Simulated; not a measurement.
# CuF2, rutile type, relaxed

Aim: in CuF2, rutile type, a known structure type filled with other elements, at an estimated volume, relax cell and atoms, then read levels, charges and fields where it ends.

Program: an electronic-structure code. Level of theory: DFT, r2SCAN, collinear spin, plane waves, PAW. These are calculated values, not measurements.

## Step 1: The system as given

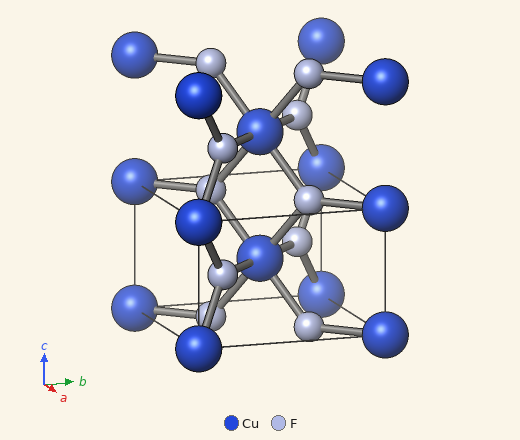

The structure slightly off an axis: copper blue, fluorine light blue. 1×1×2 cells are drawn.

It takes space group P4_2/mnm (No. 136, tetragonal). The conventional cell has a = 4.716 Å, b = 4.716 Å, c = 3.100 Å, α = 90.00°, β = 90.00°, γ = 90.00°. Cu (site symmetry mmm) is surrounded by 6 F at 2.03 Å. F (site symmetry m2m) is surrounded by 3 Cu at 2.03 Å.

Structure file:

```cif
data_structure
_symmetry_space_group_name_H-M 'P 1'
_symmetry_Int_Tables_number 1
_cell_length_a 4.7157
_cell_length_b 4.7157
_cell_length_c 3.0999
_cell_angle_alpha 90.000
_cell_angle_beta 90.000
_cell_angle_gamma 90.000
_cell_volume 68.93
loop_
_atom_site_label
_atom_site_type_symbol
_atom_site_fract_x
_atom_site_fract_y
_atom_site_fract_z
_atom_site_occupancy
Cu1 Cu 0.00000 0.00000 0.00000 1
Cu2 Cu 0.50000 0.50000 0.50000 1
F1 F 0.30400 0.30400 0.00000 1
F2 F 0.69600 0.69600 0.00000 1
F3 F 0.80400 0.19600 0.50000 1
F4 F 0.19600 0.80400 0.50000 1
```

It starts from an earlier solution of the starting cell (checkpoint.read).

## Step 2: The relaxation

The input, input.yaml:

```yaml
crystal:
  lattice:
    - [4.71567107, 0.0, 0.0]
    - [0.0, 4.71567107, 0.0]
    - [0.0, 0.0, 3.09985428]
  atoms:
    - { symbol: Cu, position: [0.0, 0.0, 0.0], spin: 1.0 }
    - { symbol: Cu, position: [0.5, 0.5, 0.5], spin: 1.0 }
    - { symbol: F, position: [0.304, 0.304, 0.0] }
    - { symbol: F, position: [0.696, 0.696, 0.0] }
    - { symbol: F, position: [0.804, 0.196, 0.5] }
    - { symbol: F, position: [0.196, 0.804, 0.5] }
kpoints:
  mp_grid: { grid: [5, 5, 8], shift: [0, 0, 0] }
magnetization:
  spin_polarized: true
scf:
  occupations: { method: fermi_dirac, width: 0.0161 }
  lower_state_search: "off"
hamiltonian:
  pseudopotentials: { kind: paw }
  xc: r2scan
basis:
  ecutwfc: 500
  fft_grid_basis: typed
relax:
  max_steps: 60
  cell: { p_target: 0.0 }
output:
  forces: true
  stress: true
  eigenvalues: true
  bader: true
  populations: true
  elf: true
  write_potential: true
  volumetric_format: npy
  dos:
    e_range: [-12, 8]
    de: 0.05
    projected: { site_lists: { Cu: [Cu], F: [F] } }
checkpoint:
  read: saved_state
```

Run with:

```sh
dft run input.yaml --threads 2 --pin off --max-ram 4096MiB --backend cpu --events-out ev --progress --plain --runs-dir out
```

The program printed:

```text
Warning: RAYON_NUM_THREADS=2 ignored (pool sized by the plan → 2); use --threads N
Engine: dft, aarch64-unknown-linux-gnu
Pseudopotentials: kind: paw
Pseudopotential: Cu, paw, valence charge 19, recommended cutoff 500 eV (meta_gga), Cu.paw
Pseudopotential: F, paw, valence charge 7, recommended cutoff 500 eV (meta_gga), F.paw
Functional definition: r2SCAN
  parameter k0 = 0.174
  parameter k1 = 0.065
  parameter a1 = 4.9479
  exchange = r2scan_x(k0 = k0, k1 = k1, a1 = a1)
  correlation = r2scan_c
Crystal: 6 atoms, lattice volume = 68.933 Å³
Basis set: ecut = 500 eV, 1747 PW (Γ), exchange–correlation on 144×144×96 points (64 copies of the dense FFT grid, shifted against one another)
Bands: 41, of which v1, the nominal top of the filled ones, is band 33 counted from 1 (32 counted from 0)
Symmetry: 16 space group operations
Space group: P42/mnm (ITA 136), of the structure as read, at distance tolerance 4.1e-5 Å
Magnetic group: BNS 136.495 (UNI 1155), of the structure as read, at distance tolerance 4.1e-5 Å
k-points: 30 of 200
Non-local potential: Cu, projectors of the file, l = 0: 3, l = 1: 2, l = 2: 3, l = 3: 1
Non-local potential: F, projectors of the file, l = 0: 2, l = 1: 2, l = 2: 1
PAW form: soft (Blöchl's): semilocal exchange-correlation on the pseudo side does not see the compensation charge
PAW frozen core: Cu, regenerated for the run's functional (the file was generated under x = pbe(κ = 0.804, μ = 0.2195149727645171), c = pbe(β = 0.06672455060314922))
PAW frozen core: F, regenerated for the run's functional (the file was generated under x = pbe(κ = 0.804, μ = 0.2195149727645171), c = pbe(β = 0.06672455060314922))
PAW one-centre angular grid: Cu, 590 points (default); XC on 160 Gauss nodes
PAW one-centre angular grid: F, 302 points (default); XC on 160 Gauss nodes
Initial density: read from a saved state, or passed on in memory by an earlier SCF of this step, an earlier step, the calling program or the single point that the run made first
Starting moments: Σ|m| = 2 μB on 2 of 6 sites; this step starts from the density that it was given
Initial wavefunctions: pseudopotential atomic-orbital guess
Functional: x = r2scan, c = r2scan; τ floored in thin density (d = 2e-4 eV/Å³)
iter 1 solved again at ethr=1.99e-5 eV; its pass at ethr=3.10e-3 eV (dr2=1.32e-2 eV) is discarded
SCF iter   1: F=-16500.512811 eV  HF=-16500.214398 eV  |F-HF|=2.98e-1  |Δ(HF+E_count)|=         —  Δρ=1.20e-2 (↑7.38e-3 ↓1.20e-2)  dr2=1.33e-2  dr2_τ=6.16e-3  dr2_m=1.07e-2  M=2.000 μB ∫|m|=2.124 μB  β_m=0.30  ethr=1.99e-5  ⟨swp⟩=2.3  Hψ=13669  notcnv=0
preconditioner: auto → none  [metal: Δε(μ)=0.009 eV  Ē_g=16.624 eV  σ=0.016 eV  W_gap=0.14  n_scr=22 (ndim 8)  ℏωp=31.6 eV  f_vac=0.179  D(μ)=2.32/eV (n_scr^D=18)]
SCF iter   2: F=-16500.520444 eV  HF=-16500.393337 eV  |F-HF|=1.27e-1  |Δ(HF+E_count)|=   1.79e-1  Δρ=8.48e-3 (↑5.22e-3 ↓8.48e-3)  dr2=6.72e-3  dr2_τ=5.56e-3  dr2_m=5.38e-3  M=2.000 μB ∫|m|=2.114 μB  β_m=1.00  ethr=1.99e-5  ⟨swp⟩=3.1  Hψ=5348  notcnv=0  κ⁻¹=1.0e0(r=1)
SCF iter   3: F=-16500.523046 eV  HF=-16500.511551 eV  |F-HF|=1.15e-2  |Δ(HF+E_count)|=   1.18e-1  Δρ=2.99e-3 (↑2.91e-3 ↓2.99e-3)  dr2=1.75e-3  dr2_τ=9.33e-4  dr2_m=2.03e-5  M=2.000 μB ∫|m|=2.112 μB  β_m=0.30  ethr=1.02e-5  ⟨swp⟩=3.0  Hψ=5466  notcnv=0  κ⁻¹=7.1e-1(r=2)
SCF iter   4: F=-16500.523736 eV  HF=-16500.523679 eV  |F-HF|=5.77e-5  |Δ(HF+E_count)|=   1.21e-2  Δρ=3.99e-4 (↑2.92e-4 ↓3.99e-4)  dr2=1.11e-4  dr2_τ=1.08e-5  dr2_m=5.02e-6  M=2.000 μB ∫|m|=2.111 μB  β_m=1.00  ethr=2.65e-6  ⟨swp⟩=2.0  Hψ=5160  notcnv=0  κ⁻¹=1.4e-2(r=3)
SCF iter   5: F=-16500.523807 eV  HF=-16500.523794 eV  |F-HF|=1.28e-5  |Δ(HF+E_count)|=   1.16e-4  Δρ=1.70e-4 (↑1.02e-4 ↓1.70e-4)  dr2=1.49e-5  dr2_τ=1.44e-6  dr2_m=2.57e-6  M=2.000 μB ∫|m|=2.111 μB  β_m=1.00  ethr=1.69e-7  ⟨swp⟩=2.0  Hψ=4218  notcnv=0  κ⁻¹=3.0e-4(r=4)
SCF iter   6: F=-16500.523827 eV  HF=-16500.523823 eV  |F-HF|=3.86e-6  |Δ(HF+E_count)|=   2.85e-5  Δρ=5.81e-5 (↑4.49e-5 ↓5.81e-5)  dr2=2.30e-6  dr2_τ=1.12e-7  dr2_m=2.59e-7  M=2.000 μB ∫|m|=2.111 μB  β_m=1.20  ethr=2.26e-8  ⟨swp⟩=2.0  Hψ=3697  notcnv=0
Mixer restart at iter 6: flushing history
spin-set hold released at iteration 6 (settled: charge residual and site-moment steps within their bounds): the magnetisation degrees of freedom join the quasi-Newton model from the next iteration; the mixer history was flushed
SCF iter   7: F=-16500.523829 eV  HF=-16500.523825 eV  |F-HF|=3.73e-6  |Δ(HF+E_count)|=   1.95e-6  Δρ=4.36e-5 (↑2.60e-5 ↓4.36e-5)  dr2=7.33e-7  dr2_τ=5.60e-8  dr2_m=8.34e-8  M=2.000 μB ∫|m|=2.111 μB  β_m=1.20  ethr=3.48e-9  ⟨swp⟩=2.6  Hψ=4319  notcnv=0  κ⁻¹=1.0e0(r=1)
SCF iter   8: F=-16500.523829 eV  HF=-16500.523827 eV  |F-HF|=2.72e-6  |Δ(HF+E_count)|=   1.86e-6  Δρ=4.13e-5 (↑2.50e-5 ↓4.13e-5)  dr2=6.56e-7  dr2_τ=2.56e-8  dr2_m=4.86e-8  M=2.000 μB ∫|m|=2.111 μB  β_m=1.20  ethr=1.11e-9  ⟨swp⟩=2.4  Hψ=3759  notcnv=0  κ⁻¹=4.1e-2(r=2)
SCF iter   9: F=-16500.523830 eV  HF=-16500.523828 eV  |F-HF|=1.98e-6  |Δ(HF+E_count)|=   1.23e-6  Δρ=3.78e-5 (↑2.45e-5 ↓3.78e-5)  dr2=5.89e-7  dr2_τ=1.63e-8  dr2_m=3.06e-8  M=2.000 μB ∫|m|=2.111 μB  β_m=1.20  ethr=9.94e-10  ⟨swp⟩=1.8  Hψ=2701  notcnv=0  κ⁻¹=5.8e-3(r=3)
SCF iter  10: F=-16500.523831 eV  HF=-16500.523831 eV  |F-HF|=2.12e-7  |Δ(HF+E_count)|=   2.99e-6  Δρ=1.69e-5 (↑1.53e-5 ↓1.69e-5)  dr2=1.57e-7  dr2_τ=5.50e-9  dr2_m=8.77e-10  M=2.000 μB ∫|m|=2.111 μB  β_m=1.20  ethr=8.92e-10  ⟨swp⟩=2.0  Hψ=4445  notcnv=0  κ⁻¹=1.9e-3(r=4)
SCF iter  11: F=-16500.523831 eV  HF=-16500.523831 eV  |F-HF|=3.85e-8  |Δ(HF+E_count)|=   2.58e-7  Δρ=5.54e-6 (↑4.46e-6 ↓5.54e-6)  dr2=1.20e-8  dr2_τ=1.17e-9  dr2_m=1.75e-9  M=2.000 μB ∫|m|=2.111 μB  ethr=1.52e-10  ⟨swp⟩=7.8  Hψ=14676  notcnv=0
SCF 1 converged in 11 iterations: F = -16500.523831 eV  dr2 = 1.20e-8
relax step   1: F+E_penalty+E_count = -16500.52383121 eV  Δ(F+E_penalty+E_count) = +0.000e0 eV  max|allowed force component| = 1.209e-1 eV/Å  Δτ_max = 0.0000 Å  P = -3.075 GPa  Ω = 68.933 Å³  (11 SCF iters, dr2 threshold 1.00e-7 eV, accepted)
Crystal: 6 atoms, lattice volume = 68.131 Å³
Basis set: ecut = 500 eV, 1723 PW (Γ), exchange–correlation on 144×144×96 points (64 copies of the dense FFT grid, shifted against one another)
Initial density: handed on by an earlier stage of this run
Initial wavefunctions: those handed on with the density
iter 1 solved again at ethr=3.31e-6 eV; its pass at ethr=3.10e-3 eV (dr2=2.18e-3 eV) is discarded
SCF iter   1: F=-16500.537146 eV  HF=-16500.533005 eV  |F-HF|=4.14e-3  |Δ(HF+E_count)|=         —  Δρ=1.40e-3 (↑5.30e-4 ↓1.40e-3)  dr2=2.16e-3  dr2_τ=2.23e-3  dr2_m=1.59e-4  M=2.000 μB ∫|m|=2.109 μB  β_m=1.20  ethr=3.31e-6  ⟨swp⟩=2.0  Hψ=11023  notcnv=0
preconditioner: auto → none  [metal: Δε(μ)=0.009 eV  Ē_g=16.699 eV  σ=0.016 eV  W_gap=0.14  n_scr=22 (ndim 8)  ℏωp=31.8 eV  f_vac=0.179  D(μ)=2.33/eV (n_scr^D=18)]
SCF iter   2: F=-16500.538714 eV  HF=-16500.538807 eV  |F-HF|=9.25e-5  |Δ(HF+E_count)|=   5.80e-3  Δρ=9.63e-4 (↑5.12e-4 ↓9.63e-4)  dr2=4.15e-4  dr2_τ=1.70e-5  dr2_m=9.87e-5  M=2.000 μB ∫|m|=2.111 μB  β_m=1.20  ethr=3.28e-6  ⟨swp⟩=2.8  Hψ=4763  notcnv=0  κ⁻¹=1.0e0(r=1)
SCF iter   3: F=-16500.538897 eV  HF=-16500.538803 eV  |F-HF|=9.37e-5  |Δ(HF+E_count)|=   3.32e-6  Δρ=4.23e-4 (↑3.77e-4 ↓4.23e-4)  dr2=1.25e-4  dr2_τ=3.65e-6  dr2_m=3.54e-6  M=2.000 μB ∫|m|=2.111 μB  β_m=1.20  ethr=6.28e-7  ⟨swp⟩=2.6  Hψ=4030  notcnv=0  κ⁻¹=3.7e-2(r=2)
SCF iter   4: F=-16500.538923 eV  HF=-16500.538858 eV  |F-HF|=6.48e-5  |Δ(HF+E_count)|=   5.52e-5  Δρ=3.12e-4 (↑2.51e-4 ↓3.12e-4)  dr2=5.33e-5  dr2_τ=1.54e-6  dr2_m=1.17e-6  M=2.000 μB ∫|m|=2.111 μB  β_m=1.20  ethr=1.89e-7  ⟨swp⟩=1.5  Hψ=3480  notcnv=0  κ⁻¹=4.9e-3(r=3)
SCF iter   5: F=-16500.538945 eV  HF=-16500.538914 eV  |F-HF|=3.13e-5  |Δ(HF+E_count)|=   5.54e-5  Δρ=1.89e-4 (↑1.42e-4 ↓1.89e-4)  dr2=1.64e-5  dr2_τ=3.91e-7  dr2_m=3.83e-7  M=2.000 μB ∫|m|=2.111 μB  β_m=1.20  ethr=8.07e-8  ⟨swp⟩=2.5  Hψ=4391  notcnv=0  κ⁻¹=9.8e-4(r=4)
SCF iter   6: F=-16500.538957 eV  HF=-16500.538944 eV  |F-HF|=1.30e-5  |Δ(HF+E_count)|=   3.05e-5  Δρ=1.22e-4 (↑8.07e-5 ↓1.22e-4)  dr2=6.68e-6  dr2_τ=1.09e-7  dr2_m=2.95e-7  M=2.000 μB ∫|m|=2.111 μB  β_m=1.20  ethr=2.48e-8  ⟨swp⟩=2.0  Hψ=4055  notcnv=0  κ⁻¹=2.2e-4(r=5)
SCF iter   7: F=-16500.538966 eV  HF=-16500.538962 eV  |F-HF|=4.39e-6  |Δ(HF+E_count)|=   1.73e-5  Δρ=7.44e-5 (↑5.02e-5 ↓7.44e-5)  dr2=2.58e-6  dr2_τ=4.42e-8  dr2_m=1.20e-7  M=2.000 μB ∫|m|=2.111 μB  β_m=1.20  ethr=1.01e-8  ⟨swp⟩=2.0  Hψ=4383  notcnv=0  κ⁻¹=2.8e-5(r=6)
SCF iter   8: F=-16500.538971 eV  HF=-16500.538970 eV  |F-HF|=4.99e-7  |Δ(HF+E_count)|=   8.56e-6  Δρ=2.87e-5 (↑2.34e-5 ↓2.87e-5)  dr2=4.61e-7  dr2_τ=1.98e-8  dr2_m=1.08e-8  M=2.000 μB ∫|m|=2.111 μB  β_m=1.20  ethr=9.09e-10  ⟨swp⟩=6.6  Hψ=17164  notcnv=0  κ⁻¹=5.5e-6(r=7)
SCF iter   9: F=-16500.538971 eV  HF=-16500.538971 eV  |F-HF|=9.43e-8  |Δ(HF+E_count)|=   4.25e-7  Δρ=1.43e-5 (↑1.04e-5 ↓1.43e-5)  dr2=1.49e-7  dr2_τ=4.15e-9  dr2_m=7.46e-9  M=2.000 μB ∫|m|=2.111 μB  ethr=6.98e-10  ⟨swp⟩=8.3  Hψ=15203  notcnv=0
SCF 2 converged in 9 iterations: F = -16500.538971 eV  dr2 = 1.49e-7
relax step   2: F+E_penalty+E_count = -16500.53897081 eV  Δ(F+E_penalty+E_count) = -1.514e-2 eV  max|allowed force component| = 1.159e-1 eV/Å  Δτ_max = 0.0031 Å  P = -1.646 GPa  Ω = 68.131 Å³  energy of the carried Pulay correction = +9.376e-4 eV  (9 SCF iters, dr2 threshold 6.00e-7 eV, accepted)
Crystal: 6 atoms, lattice volume = 66.985 Å³
Basis set: ecut = 500 eV, 1683 PW (Γ), exchange–correlation on 144×144×96 points (64 copies of the dense FFT grid, shifted against one another)
iter 1 solved again at ethr=1.21e-5 eV; its pass at ethr=3.10e-3 eV (dr2=7.96e-3 eV) is discarded
SCF iter   1: F=-16500.551265 eV  HF=-16500.537511 eV  |F-HF|=1.38e-2  |Δ(HF+E_count)|=         —  Δρ=4.71e-3 (↑1.11e-3 ↓4.71e-3)  dr2=7.94e-3  dr2_τ=1.36e-2  dr2_m=2.68e-3  M=2.000 μB ∫|m|=2.108 μB  β_m=1.20  ethr=1.21e-5  ⟨swp⟩=2.2  Hψ=11406  notcnv=0
preconditioner: auto → none  [metal: Δε(μ)=0.031 eV  Ē_g=16.870 eV  σ=0.016 eV  W_gap=0.44  n_scr=22 (ndim 8)  ℏωp=32.1 eV  f_vac=0.175  D(μ)=1.82/eV (n_scr^D=10)]
SCF iter   2: F=-16500.556328 eV  HF=-16500.552544 eV  |F-HF|=3.78e-3  |Δ(HF+E_count)|=   1.50e-2  Δρ=2.97e-3 (↑2.01e-3 ↓2.97e-3)  dr2=3.89e-3  dr2_τ=1.13e-4  dr2_m=3.46e-4  M=2.000 μB ∫|m|=2.113 μB  β_m=1.20  ethr=1.20e-5  ⟨swp⟩=3.0  Hψ=5096  notcnv=0  κ⁻¹=1.0e0(r=1)
preconditioner: auto → Resta (q_TF=auto, 2.722 Å⁻¹)  ε∞=4.6  [insulator: Δε(μ)=0.061 eV  Ē_g=16.847 eV  σ=0.016 eV  W_gap=0.72  n_scr=22 (ndim 8)  ℏωp=32.1 eV  f_vac=0.176  D(μ)=1.26/eV (n_scr^D=4)  ε∞_Penn≈4.6]
spin=Collinear: Resta preconditioning applied to the charge; magnetization (m = ρ↑ − ρ↓) channel mixes plain (no charge-response kernel on spin).
SCF iter   3: F=-16500.557342 eV  HF=-16500.554085 eV  |F-HF|=3.26e-3  |Δ(HF+E_count)|=   1.54e-3  Δρ=2.29e-3 (↑1.80e-3 ↓2.29e-3)  dr2=2.69e-3  dr2_τ=6.12e-5  dr2_m=4.88e-5  M=2.000 μB ∫|m|=2.112 μB  β_m=1.20  ethr=5.90e-6  ⟨swp⟩=2.0  Hψ=3324  notcnv=0  κ⁻¹=2.6e-2(r=2)
SCF iter   4: F=-16500.558100 eV  HF=-16500.556380 eV  |F-HF|=1.72e-3  |Δ(HF+E_count)|=   2.30e-3  Δρ=1.59e-3 (↑1.37e-3 ↓1.59e-3)  dr2=1.46e-3  dr2_τ=2.81e-5  dr2_m=1.83e-5  M=2.000 μB ∫|m|=2.112 μB  β_m=1.20  ethr=4.08e-6  ⟨swp⟩=2.1  Hψ=3520  notcnv=0  κ⁻¹=1.1e-2(r=3)
SCF iter   5: F=-16500.558702 eV  HF=-16500.558629 eV  |F-HF|=7.25e-5  |Δ(HF+E_count)|=   2.25e-3  Δρ=5.04e-4 (↑5.04e-4 ↓4.35e-4)  dr2=1.95e-4  dr2_τ=3.61e-6  dr2_m=1.08e-6  M=2.000 μB ∫|m|=2.111 μB  β_m=1.20  ethr=2.21e-6  ⟨swp⟩=2.0  Hψ=5035  notcnv=0  κ⁻¹=3.2e-3(r=4)
SCF iter   6: F=-16500.558729 eV  HF=-16500.558710 eV  |F-HF|=1.92e-5  |Δ(HF+E_count)|=   8.06e-5  Δρ=2.04e-4 (↑1.93e-4 ↓2.04e-4)  dr2=4.11e-5  dr2_τ=1.35e-6  dr2_m=1.53e-7  M=2.000 μB ∫|m|=2.111 μB  β_m=1.20  ethr=2.96e-7  ⟨swp⟩=2.0  Hψ=4729  notcnv=0  defer=5  κ⁻¹=6.9e-4(r=5)
SCF iter   7: F=-16500.558732 eV  HF=-16500.558723 eV  |F-HF|=9.25e-6  |Δ(HF+E_count)|=   1.32e-5  Δρ=8.87e-5 (↑8.52e-5 ↓8.87e-5)  dr2=6.99e-6  dr2_τ=3.23e-7  dr2_m=7.23e-8  M=2.000 μB ∫|m|=2.111 μB  β_m=1.20  ethr=6.22e-8  ⟨swp⟩=2.4  Hψ=3946  notcnv=0  defer=5  κ⁻¹=1.5e-4(r=6)
SCF iter   8: F=-16500.558734 eV  HF=-16500.558733 eV  |F-HF|=1.79e-6  |Δ(HF+E_count)|=   9.54e-6  Δρ=3.84e-5 (↑3.35e-5 ↓3.84e-5)  dr2=1.14e-6  dr2_τ=4.28e-8  dr2_m=1.70e-8  M=2.000 μB ∫|m|=2.111 μB  β_m=1.20  ethr=1.06e-8  ⟨swp⟩=2.0  Hψ=3612  notcnv=0  defer=5  κ⁻¹=2.9e-5(r=7)
```

(Part 1 of 2 ends here.)

Run time: the run behind this (6 atoms in its input) took 3.9 min of wall time on 2 threads of Arm Neoverse V1, with a peak memory of 0.66 GiB. The host was shared, so the time is rough. The program was a development build.
